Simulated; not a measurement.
# AgPtBr5: a trial structure relaxed

Aim: relax AgPtBr5 from this start, TbIn5Rh type (P4/mmm, No. 123), and see where it ends.

Computed with an electronic-structure code (DFT PBE, scalar-relativistic, plane waves, PAW, unless a step's input says otherwise).

5 further runs of the same task are left out: 2 that didn't finish, 3 set aside as unsound or not needed. Runs told in other sessions of the task aren't counted.

### 1 The system as given

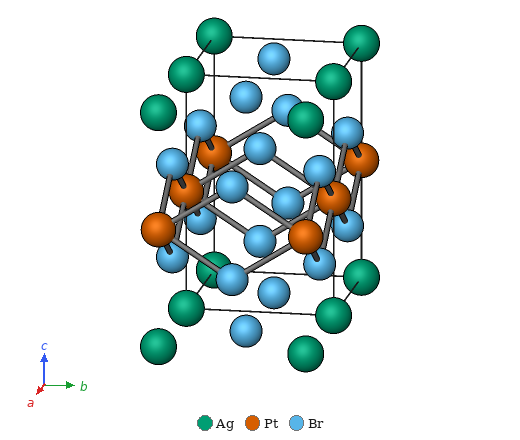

The starting structure, seen slightly off an axis (silver teal, platinum orange, bromine blue). 2×1×1 cells are drawn. Atoms on the faces are drawn again on the opposite ones.

Coordinates:

```
Ag Pt Br
1.0
     4.84074    0.00000    0.00000
     0.00000    4.84074    0.00000
     0.00000    0.00000    7.82622
Ag Pt Br
1 1 5
Direct
  0.00000 0.00000 0.00000
  0.00000 0.00000 0.50000
  0.50000 0.50000 0.00000
  0.00000 0.50000 0.30190
  0.50000 0.00000 0.30190
  0.00000 0.50000 0.69810
  0.50000 0.00000 0.69810
```

### 2 Probe: one point at the start

File input.yaml:

```yaml
crystal:
  lattice:
    - [4.840741905, 0.0, 0.0]
    - [0.0, 4.840741905, 0.0]
    - [0.0, 0.0, 7.8262168582]
  atoms:
    - { symbol: Ag, position: [0.0, 0.0, 0.0] }
    - { symbol: Pt, position: [0.0, 0.0, 0.5] }
    - { symbol: Br, position: [0.5, 0.5, 0.0] }
    - { symbol: Br, position: [0.0, 0.5, 0.3019] }
    - { symbol: Br, position: [0.5, 0.0, 0.3019] }
    - { symbol: Br, position: [0.0, 0.5, 0.6981] }
    - { symbol: Br, position: [0.5, 0.0, 0.6981] }
basis:
  ecutwfc: 420
kpoints:
  mp_grid: { grid: [4, 4, 4] }
hamiltonian:
  xc: pbe
scf:
  occupations: { method: gaussian, width: 0.1 }
  lower_state_search: "off"
output:
  forces: true
  stress: true
  eigenvalues: true
```

Command:

```console
> dft run input.yaml --threads 1 --pin off --max-ram 2560MiB --backend cpu --events-out ev --progress --plain --runs-dir out
```

Output, cut to the lines that bear on the results:

```text
Warning: RAYON_NUM_THREADS=1 ignored (pool sized by the plan → 1); use --threads N
[...]
Pseudopotentials: kind: paw
Pseudopotential: Ag, paw, valence charge 19, recommended cutoff 420 eV (normal), Ag.paw
Pseudopotential: Pt, paw, valence charge 18, recommended cutoff 420 eV (normal), Pt.paw
Pseudopotential: Br, paw, valence charge 7, recommended cutoff 420 eV (normal), Br.paw
Functional definition: PBE
[...]
Crystal: 7 atoms, lattice volume = 183.390 Å³
Basis set: ecut = 420 eV, 3599 PW (Γ), exchange–correlation on 72×72×108 points (8 copies of the dense FFT grid, shifted against one another)
Bands: 44, of which v1, the nominal top of the filled ones, is band 36 counted from 1 (35 counted from 0)
Symmetry: 16 space group operations
Space group: P4/mmm (ITA 123), of the structure as read, at distance tolerance 5.7e-5 Å
k-points: 18 of 64
[...]
SCF iter   1: F=—  HF=-34026.585244 eV  |F-HF|=—  |Δ(HF+E_count)|=         —  Δρ=6.74e-3  dr2=5.00e-2  ethr=1.77e-3  ⟨swp⟩=8.4  Hψ=3515  notcnv=0  defer=5
[...]
SCF iter   9: F=-34026.577891 eV  HF=-34026.577891 eV  |F-HF|=3.83e-8  |Δ(HF+E_count)|=   8.74e-8  Δρ=5.67e-6  dr2=7.06e-8  ethr=1.39e-10  ⟨swp⟩=9.6  Hψ=3838  notcnv=0
[...]
SCF converged after 9 iterations
Free energy (F): -34026.577891 eV
[...]
E sigma→0 (E₀):  -34026.548507 eV
Entropy (-TS):   -0.058768 eV (-8.395 meV/atom)
Fermi energy:    6.071252 eV
[...]
--- Forces (eV/Å), atoms counted from 1 ---
  atom   1  Ag     0.00000000     0.00000000     0.00000000
  atom   2  Pt     0.00000000    -0.00000000     0.00000000
  atom   3  Br     0.00000000     0.00000000     0.00000000
  atom   4  Br     0.00000000     0.00000000     0.35781332
  atom   5  Br     0.00000000     0.00000000     0.35781332
  atom   6  Br     0.00000000     0.00000000    -0.35781332
  atom   7  Br     0.00000000     0.00000000    -0.35781332
[...]
--- Stress (GPa, compression-positive) ---
       -2.691005       0.000000       0.000000
        0.000000      -2.691005       0.000000
        0.000000       0.000000       0.732109
  P = ⅓ Tr σ = -1.5500 GPa (-15.500 kbar)
--- Band table (eV; the first three rows and the last of 18) ---
[...]
```

It took 7.4 s on 1 thread of Arm Neoverse V2, shared host; peak memory 0.46 GiB.

Read-out: pressure -1.5 GPa, largest force 0.36 eV/Å, gap on this mesh none (metal). The gap decides the next run's mesh: 8×8×6 points.

### 3 Full relaxation

Changes to input.yaml since step 2:

```diff
@@ -16,3 +16,3 @@
 kpoints:
-  mp_grid: { grid: [4, 4, 4] }
+  mp_grid: { grid: [8, 8, 6] }
 hamiltonian:
@@ -21,3 +21,2 @@
   occupations: { method: gaussian, width: 0.1 }
-  lower_state_search: "off"
 output:
@@ -26 +25,6 @@
   eigenvalues: true
+relax:
+  adjacent_minimum: "off"
+  f_tol: 0.01
+  max_steps: 80
+  cell: { stress_tol: 0.05 }
```

Command:

```console
> dft run input.yaml --threads 1 --pin off --max-ram 2560MiB --backend cpu --events-out ev --progress --plain --runs-dir out
```

Output:

```text
Warning: RAYON_NUM_THREADS=1 ignored (pool sized by the plan → 1); use --threads N
Engine: dft, aarch64-unknown-linux-gnu
Pseudopotentials: kind: paw
Pseudopotential: Ag, paw, valence charge 19, recommended cutoff 420 eV (normal), Ag.paw
Pseudopotential: Pt, paw, valence charge 18, recommended cutoff 420 eV (normal), Pt.paw
Pseudopotential: Br, paw, valence charge 7, recommended cutoff 420 eV (normal), Br.paw
Functional definition: PBE
  parameter kappa = 0.804
  parameter beta = 0.06672455060314922
  exchange = pbe_x(kappa = kappa, mu = beta*pi^2/3)
  correlation = pbe_c(beta = beta)
Crystal: 7 atoms, lattice volume = 183.390 Å³
Basis set: ecut = 420 eV, 3599 PW (Γ), exchange–correlation on 72×72×108 points (8 copies of the dense FFT grid, shifted against one another)
Bands: 44, of which v1, the nominal top of the filled ones, is band 36 counted from 1 (35 counted from 0)
Symmetry: 16 space group operations
Space group: P4/mmm (ITA 123), of the structure as read, at distance tolerance 5.7e-5 Å
k-points: 60 of 384
Non-local potential: Ag, projectors of the file, l = 0: 3, l = 1: 2, l = 2: 2, l = 3: 1
Non-local potential: Pt, projectors of the file, l = 0: 3, l = 1: 2, l = 2: 2, l = 3: 1
Non-local potential: Br, projectors of the file, l = 0: 2, l = 1: 2, l = 2: 2
PAW form: soft (Blöchl's): semilocal exchange-correlation on the pseudo side does not see the compensation charge
PAW one-centre angular grid: Ag, 590 points (default); XC on 64 Gauss nodes
PAW one-centre angular grid: Pt, 590 points (default); XC on 64 Gauss nodes
PAW one-centre angular grid: Br, 110 points (default); XC on 64 Gauss nodes
Initial density: superposition of atomic densities (neutral atoms: chi_scale 0, normalization atom), corrected by the library's trained network
Initial wavefunctions: pseudopotential atomic-orbital guess
Functional: x = pbe(κ = 0.804, μ = 0.2195149727645171), c = pbe(β = 0.06672455060314922)
SCF iter   1: F=—  HF=-34026.592372 eV  |F-HF|=—  |Δ(HF+E_count)|=         —  Δρ=6.61e-3  dr2=5.35e-2  ethr=1.77e-3  ⟨swp⟩=8.5  Hψ=11843  notcnv=0  defer=18
preconditioner: auto → LDOS  [metal: Δε(μ)=0.009 eV  Ē_g=8.542 eV  σ=0.100 eV  W_gap=0.05  n_scr=36 (ndim 8)  ℏωp=20.5 eV  f_vac=0.029  D(μ)=9.90/eV (n_scr^D=106)  β→1.0]
SCF iter   2: F=—  HF=-34026.592373 eV  |F-HF|=—  |Δ(HF+E_count)|=   6.37e-7  Δρ=4.84e-3  dr2=5.72e-2  ethr=7.44e-5  ⟨swp⟩=2.0  Hψ=5518  notcnv=0  defer=36
SCF iter   3: F=—  HF=-34026.585141 eV  |F-HF|=—  |Δ(HF+E_count)|=   7.23e-3  Δρ=9.78e-4  dr2=7.18e-3  ethr=7.44e-5  ⟨swp⟩=2.1  Hψ=4406  notcnv=0  defer=36
SCF iter   4: F=—  HF=-34026.585079 eV  |F-HF|=—  |Δ(HF+E_count)|=   6.17e-5  Δρ=7.81e-4  dr2=1.18e-3  ethr=9.98e-6  ⟨swp⟩=2.4  Hψ=4403  notcnv=0  defer=36
SCF iter   5: F=—  HF=-34026.584733 eV  |F-HF|=—  |Δ(HF+E_count)|=   3.46e-4  Δρ=1.52e-4  dr2=7.91e-5  ethr=1.64e-6  ⟨swp⟩=2.0  Hψ=4595  notcnv=0  defer=36
SCF iter   6: F=—  HF=-34026.584873 eV  |F-HF|=—  |Δ(HF+E_count)|=   1.40e-4  Δρ=5.96e-5  dr2=1.28e-5  ethr=1.10e-7  ⟨swp⟩=1.9  Hψ=3699  notcnv=0  defer=32
SCF iter   7: F=—  HF=-34026.584872 eV  |F-HF|=—  |Δ(HF+E_count)|=   1.24e-6  Δρ=3.24e-5  dr2=4.57e-6  ethr=1.78e-8  ⟨swp⟩=1.0  Hψ=2556  notcnv=0  defer=32
SCF iter   8: F=—  HF=-34026.584871 eV  |F-HF|=—  |Δ(HF+E_count)|=   4.27e-7  Δρ=1.61e-5  dr2=8.23e-7  ethr=6.35e-9  ⟨swp⟩=2.0  Hψ=3123  notcnv=0  defer=32
SCF iter   9: F=—  HF=-34026.584871 eV  |F-HF|=—  |Δ(HF+E_count)|=   6.70e-8  Δρ=5.62e-6  dr2=1.19e-7  ethr=1.14e-9  ⟨swp⟩=2.1  Hψ=4270  notcnv=0  defer=32
SCF iter  10: F=-34026.584871 eV  HF=-34026.584871 eV  |F-HF|=5.56e-9  |Δ(HF+E_count)|=   6.98e-9  Δρ=1.69e-6  dr2=8.01e-9  ethr=1.39e-10  ⟨swp⟩=9.8  Hψ=10357  notcnv=0
SCF 1 converged in 10 iterations: F = -34026.584871 eV  dr2 = 8.01e-9
relax step   1: F+E_penalty+E_count = -34026.58487101 eV  Δ(F+E_penalty+E_count) = +0.000e0 eV  max|allowed force component| = 3.634e-1 eV/Å  Δτ_max = 0.0000 Å  P = -1.568 GPa  Ω = 183.390 Å³  (10 SCF iters, dr2 threshold 1.00e-7 eV, accepted)
[... from here on, the SCF cycles and remarks between the steps are left out ...]
relax step   2: F+E_penalty+E_count = -34026.89018386 eV  Δ(F+E_penalty+E_count) = -3.053e-1 eV  max|allowed force component| = 3.666e-2 eV/Å  Δτ_max = 0.0862 Å  P = +0.705 GPa  Ω = 176.370 Å³  energy of the carried Pulay correction = +1.026e-3 eV  (9 SCF iters, dr2 threshold 7.00e-7 eV, accepted)
relax step   3: F+E_penalty+E_count = -34027.15545954 eV  Δ(F+E_penalty+E_count) = -2.653e-1 eV  max|allowed force component| = 8.677e-2 eV/Å  Δτ_max = 0.0509 Å  P = +1.627 GPa  Ω = 175.455 Å³  energy of the carried Pulay correction = +1.163e-3 eV  (9 SCF iters, dr2 threshold 7.00e-7 eV, accepted)
relax step   4: F+E_penalty+E_count = -34027.38144147 eV  Δ(F+E_penalty+E_count) = -2.260e-1 eV  max|allowed force component| = 2.623e-2 eV/Å  Δτ_max = 0.0187 Å  P = +1.127 GPa  Ω = 178.210 Å³  energy of the carried Pulay correction = +7.533e-4 eV  (9 SCF iters, dr2 threshold 7.00e-7 eV, accepted)
relax step   5: F+E_penalty+E_count = -34027.52903094 eV  Δ(F+E_penalty+E_count) = -1.476e-1 eV  max|allowed force component| = 8.306e-2 eV/Å  Δτ_max = 0.0335 Å  P = +2.396 GPa  Ω = 176.337 Å³  energy of the carried Pulay correction = +1.031e-3 eV  (8 SCF iters, dr2 threshold 7.00e-7 eV, accepted)
relax step   6: F+E_penalty+E_count = -34027.63191826 eV  Δ(F+E_penalty+E_count) = -1.029e-1 eV  max|allowed force component| = 4.035e-2 eV/Å  Δτ_max = 0.0439 Å  P = +0.227 GPa  Ω = 186.547 Å³  energy of the carried Pulay correction = -4.488e-4 eV  (6 SCF iters, dr2 threshold 7.00e-7 eV, accepted)
relax step   7: F+E_penalty+E_count = -34027.63293108 eV  Δ(F+E_penalty+E_count) = -1.013e-3 eV  max|allowed force component| = 6.169e-2 eV/Å  Δτ_max = 0.0033 Å  P = -0.049 GPa  Ω = 186.993 Å³  energy of the carried Pulay correction = -5.116e-4 eV  (6 SCF iters, dr2 threshold 7.00e-7 eV, accepted)
relax step   8: F+E_penalty+E_count = -34027.63533192 eV  Δ(F+E_penalty+E_count) = -2.401e-3 eV  max|allowed force component| = 1.940e-3 eV/Å  Δτ_max = 0.0059 Å  P = -0.007 GPa  Ω = 187.422 Å³  energy of the carried Pulay correction = -5.717e-4 eV  (6 SCF iters, dr2 threshold 5.61e-7 eV, accepted)
relax step   9: F+E_penalty+E_count = -34027.72562864 eV  Δ(F+E_penalty+E_count) = -9.030e-2 eV  max|allowed force component| = 3.899e-3 eV/Å  Δτ_max = 0.0000 Å  P = +0.745 GPa  Ω = 187.422 Å³  stress off target by 2.08e0 GPa  SCF on the basis re-selected at this cell (its energy is not comparable with the rows above)  (9 SCF iters)
relax step  10: F+E_penalty+E_count = -34027.79441509 eV  Δ(F+E_penalty+E_count) = -6.879e-2 eV  max|allowed force component| = 1.044e-3 eV/Å  Δτ_max = 0.0378 Å  P = +0.398 GPa  Ω = 193.472 Å³  energy of the carried Pulay correction = -8.466e-4 eV  (6 SCF iters, dr2 threshold 7.00e-7 eV, accepted)
relax step  11: F+E_penalty+E_count = -34027.84157826 eV  Δ(F+E_penalty+E_count) = -4.716e-2 eV  max|allowed force component| = 5.532e-3 eV/Å  Δτ_max = 0.0422 Å  P = +0.247 GPa  Ω = 200.077 Å³  energy of the carried Pulay correction = -1.831e-3 eV  (6 SCF iters, dr2 threshold 7.00e-7 eV, accepted)
relax step  12: F+E_penalty+E_count = -34027.86398734 eV  Δ(F+E_penalty+E_count) = -2.241e-2 eV  max|allowed force component| = 6.275e-6 eV/Å  Δτ_max = 0.0407 Å  P = +0.079 GPa  Ω = 207.145 Å³  energy of the carried Pulay correction = -2.957e-3 eV  (7 SCF iters, dr2 threshold 7.00e-7 eV, accepted)
relax step  13: F+E_penalty+E_count = -34027.86695433 eV  Δ(F+E_penalty+E_count) = -2.967e-3 eV  max|allowed force component| = 7.781e-4 eV/Å  Δτ_max = 0.0260 Å  P = -0.019 GPa  Ω = 211.780 Å³  energy of the carried Pulay correction = -3.734e-3 eV  (7 SCF iters, dr2 threshold 1.87e-7 eV, accepted)
relax step  14: F+E_penalty+E_count = -34027.86711213 eV  Δ(F+E_penalty+E_count) = -1.578e-4 eV  max|allowed force component| = 9.232e-4 eV/Å  Δτ_max = 0.0032 Å  P = -0.002 GPa  Ω = 211.195 Å³  energy of the carried Pulay correction = -3.634e-3 eV  (8 SCF iters, accepted)
relax step  15: F+E_penalty+E_count = -34027.87689904 eV  Δ(F+E_penalty+E_count) = -9.787e-3 eV  max|allowed force component| = 1.493e-3 eV/Å  Δτ_max = 0.0000 Å  P = +0.083 GPa  Ω = 211.195 Å³  stress off target by 2.40e-1 GPa  SCF on the basis re-selected at this cell (its energy is not comparable with the rows above)  (7 SCF iters)
relax step  16: F+E_penalty+E_count = -34027.88115965 eV  Δ(F+E_penalty+E_count) = -4.261e-3 eV  max|allowed force component| = 1.778e-2 eV/Å  Δτ_max = 0.0176 Å  P = +0.048 GPa  Ω = 214.670 Å³  energy of the carried Pulay correction = -4.273e-4 eV  (6 SCF iters, dr2 threshold 1.44e-7 eV, accepted)
relax step  17: F+E_penalty+E_count = -34027.88376860 eV  Δ(F+E_penalty+E_count) = -2.609e-3 eV  max|allowed force component| = 7.094e-2 eV/Å  Δτ_max = 0.0466 Å  P = +0.190 GPa  Ω = 222.102 Å³  energy of the carried Pulay correction = -1.394e-3 eV  (8 SCF iters, dr2 threshold 1.98e-8 eV, accepted)
relax step  18: F+E_penalty+E_count = -34027.88582162 eV  Δ(F+E_penalty+E_count) = -2.053e-3 eV  max|allowed force component| = 2.415e-4 eV/Å  Δτ_max = 0.0010 Å  P = +0.016 GPa  Ω = 223.783 Å³  energy of the carried Pulay correction = -1.622e-3 eV  (6 SCF iters, dr2 threshold 3.99e-7 eV, accepted)
relax step  19: F+E_penalty+E_count = -34027.88599476 eV  Δ(F+E_penalty+E_count) = -1.731e-4 eV  max|allowed force component| = 6.722e-4 eV/Å  Δτ_max = 0.0165 Å  P = +0.014 GPa  Ω = 227.132 Å³  energy of the carried Pulay correction = -2.088e-3 eV  (9 SCF iters, accepted)
relax step  20: F+E_penalty+E_count = -34027.88587840 eV  Δ(F+E_penalty+E_count) = +1.164e-4 eV  max|allowed force component| = 8.188e-4 eV/Å  Δτ_max = 0.0050 Å  P = +0.003 GPa  Ω = 228.206 Å³  energy of the carried Pulay correction = -2.240e-3 eV  (9 SCF iters, accepted)
relax step  21: F+E_penalty+E_count = -34027.88762492 eV  Δ(F+E_penalty+E_count) = -1.747e-3 eV  max|allowed force component| = 7.065e-4 eV/Å  Δτ_max = 0.0000 Å  P = -0.000 GPa  Ω = 228.206 Å³  stress off target by 1.07e-2 GPa  SCF on the basis re-selected at this cell (its energy is not comparable with the rows above)  (6 SCF iters)
basis re-selected at this cell: Δ(F+E_penalty+E_count) = -1.747e-3 eV, ΔP = -0.003 GPa vs the last step (what re-selecting the basis moved, of the pressure what is left beyond the Pulay correction that the steps carried, after the strain that the cell walked since its last selection, with what the two solves' SCF thresholds leave and, on support functions, any second-order correction that the steps lacked; it is no measure of the basis error at this ecutwfc). The dense FFT grid was sized anew with the basis: this SCF ran on 30×30×80 points, the steps before it on 30×30×75, so part of this shift can come from that change (see relax.cell in the input reference). This SCF's stress stands 1.07e-2 GPa from its target on what of the cell is left free (relax.cell.stress_tol is 5.00e-2 GPa) and its largest allowed force component is 7.07e-4 eV/Å (relax.f_tol is 1.00e-2 eV/Å): within both
SCF converged after 6 iterations
Free energy (F): -34027.887625 eV
Harris-Foulkes:  -34027.887625 eV  (|F-HF|=0.00e0)
Internal energy: -34027.868731 eV  (E = F + TS)
E sigma→0 (E₀):  -34027.878178 eV
Entropy (-TS):   -0.018894 eV (-2.699 meV/atom)
Fermi energy:    3.871159 eV
--- Per-component energies (eV) ---
  E_band       = -1003.158004
  E_kinetic    = 1823.136441
  E_local      = -9317.969533  (includes V_loc(G=0)·N_el)
  E_nonlocal   = 637.888229
  E_hartree    = 3829.726604
  E_xc         = -1757.358439
  E_vxc        = -1040.293783  (∫ρ·V_xc dr)
  E_paw        = -24594.909529  (= ΣΔE_a)
  E_vpaw       = -765.373418  (= ΣTr[D̂ρ^β])
  E_aug_tail   = 0.000522  (compensation charges beyond the density's cutoff)
  E_ewald      = -4648.383025
  E_smearing   = -0.018894  (= −TS)
  E_closure    = 0.000000  (closes the sum)
  Σ components = -34027.887625   (vs F -34027.887625, Δ=0.00e0)
--- Forces (eV/Å), atoms counted from 1 ---
  atom   1  Ag     0.00000000    -0.00000000     0.00000000
  atom   2  Pt     0.00000000     0.00000000     0.00000000
  atom   3  Br     0.00000000     0.00000000     0.00000000
  atom   4  Br     0.00000000     0.00000000    -0.00070654
  atom   5  Br    -0.00000000     0.00000000    -0.00070654
  atom   6  Br     0.00000000     0.00000000     0.00070654
  atom   7  Br    -0.00000000     0.00000000     0.00070654
  max |Σ_I F_I| component: 3.47e-18 eV/Å
--- Stress (GPa, compression-positive) ---
       -0.005588       0.000000       0.000000
        0.000000      -0.005588       0.000000
        0.000000       0.000000       0.010744
  P = ⅓ Tr σ = -0.0001 GPa (-0.001 kbar)
--- Band table (eV; the first three rows and the last of 60) ---
  k-point 0: bands = ["-94.3546", "-86.0791", "-49.6459", "-49.5936", "-49.5936", "-48.5995", "-48.5871", "-48.5871", "-12.1947", "-11.7189", "-10.3225", "-9.9371", "-9.6575", "-1.6366", "-1.5648", "-1.5648", "-0.6703", "-0.6703", "-0.4363", "1.1293", "1.3306", "1.3390", "1.3974", "1.4500", "1.4712", "1.5051", "1.5051", "2.3539", "2.3539", "2.4172", "2.4172", "2.5143", "2.9357", "3.2753", "3.2753", "4.1239", "4.6009", "4.6009", "4.7498", "6.5512", "8.5448", "9.4346", "9.6705", "10.4345"]
[... 3 lines left out ...]
--- Relaxed structure (18 steps of the walk, 18 accepted, 3 SCFs on fresh bases) ---
  F+E_penalty+E_count = -34027.88762492 eV   max|allowed force component| = 7.065e-4 eV/Å   (the final SCF, on the basis selected at the relaxed cell)
  cell:  # Å, volume = 228.2057 Å³
    - [4.374163805891882, -6.666336157811463e-34, 0.0]
    - [-1.3640349369060379e-33, 4.374163805891882, 0.0]
    - [0.0, 0.0, 11.927144152114868]
  atoms:
    - { symbol: Ag, position: [-1.1885243344046053e-34, 9.979763476670619e-36, 3.0081808582562387e-19] }
    - { symbol: Pt, position: [8.956865472713095e-34, -6.897026749783598e-35, 0.49999999999999994] }
    - { symbol: Br, position: [0.5, 0.5, 3.0081808582562387e-19] }
    - { symbol: Br, position: [-2.093030594781827e-34, 0.5, 0.36144543157168835] }
    - { symbol: Br, position: [0.5, -1.1156465288157933e-35, 0.3614454315716884] }
    - { symbol: Br, position: [-2.6711686168786075e-34, 0.5, 0.6385545684283117] }
    - { symbol: Br, position: [0.5, 2.9017910709696316e-35, 0.6385545684283117] }
```

Run time: 9.8 min. Hardware: 1 thread of Arm Neoverse V2, shared host; peak memory 0.73 GiB.

Relaxation path:

| step | energy from step 1 (eV/cell) | largest force component (eV/Å) | pressure (GPa) | volume (Å³) |
| --- | --- | --- | --- | --- |
| 1 | 0.0000 | 0.3634 | -1.57 | 183.39 |
| 2 | -0.3053 | 0.0367 | 0.71 | 176.37 |
| 3 | -0.5706 | 0.0868 | 1.63 | 175.46 |
| 4 | -0.7966 | 0.0262 | 1.13 | 178.21 |
| 5 | -0.9442 | 0.0831 | 2.40 | 176.34 |
| 6 | -1.0470 | 0.0404 | 0.23 | 186.55 |
| 7 | -1.0481 | 0.0617 | -0.05 | 186.99 |
| 8 | -1.0505 | 0.0019 | -0.01 | 187.42 |
| 9 | -1.1408 | 0.0039 | 0.74 | 187.42 |
| 10 | -1.2095 | 0.0010 | 0.40 | 193.47 |
| 11 | -1.2567 | 0.0055 | 0.25 | 200.08 |
| 12 | -1.2791 | 0.0000 | 0.08 | 207.14 |
| 13 | -1.2821 | 0.0008 | -0.02 | 211.78 |
| 14 | -1.2822 | 0.0009 | 0.00 | 211.20 |
| 15 | -1.2920 | 0.0015 | 0.08 | 211.20 |
| 16 | -1.2963 | 0.0178 | 0.05 | 214.67 |
| 17 | -1.2989 | 0.0709 | 0.19 | 222.10 |
| 18 | -1.3010 | 0.0002 | 0.02 | 223.78 |
| 19 | -1.3011 | 0.0007 | 0.01 | 227.13 |
| 20 | -1.3010 | 0.0008 | 0.00 | 228.21 |
| 21 | -1.3028 | 0.0007 | 0.00 | 228.21 |

Step 1 is the start. Steps 9, 15, 21 each repeat the geometry before them on a plane-wave basis chosen anew, so the energy can jump there without any move.

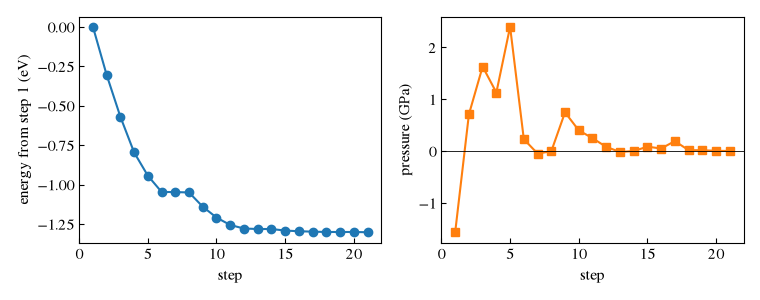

Energy and pressure along the relaxation.

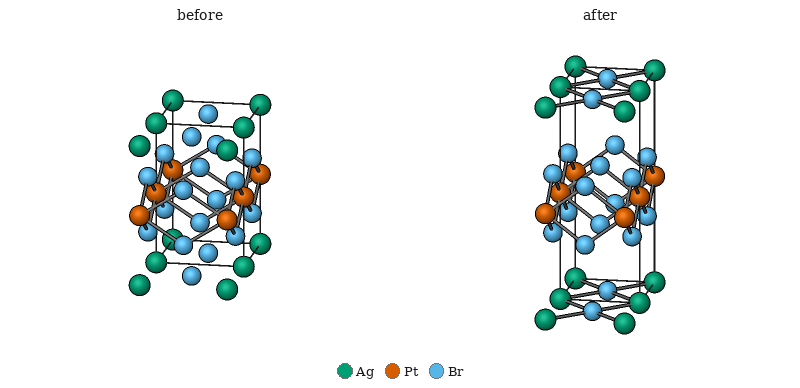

The structure before (left) and after (right) the relaxation, drawn at the same scale.

|  | before | after | change |
| --- | --- | --- | --- |
| a (Å) | 4.841 | 4.374 | -9.6 % |
| b (Å) | 4.841 | 4.374 | -9.6 % |
| c (Å) | 7.826 | 11.927 | +52.4 % |
| volume (Å³/atom) | 26.20 | 32.60 | +24.4 % |
| shortest distance (Å) | 2.874 | 2.741 | -4.6 % |
| space group (0.01 Å) | P4/mmm | P4/mmm | same |

The end holds layers, chains or molecules that no bond joins, and this functional has no dispersion term, so the space between them comes out too large.

Forces and stress were held to the start's 16 operations: a distortion of lower symmetry was not tested.

[end of part 1 of 2]
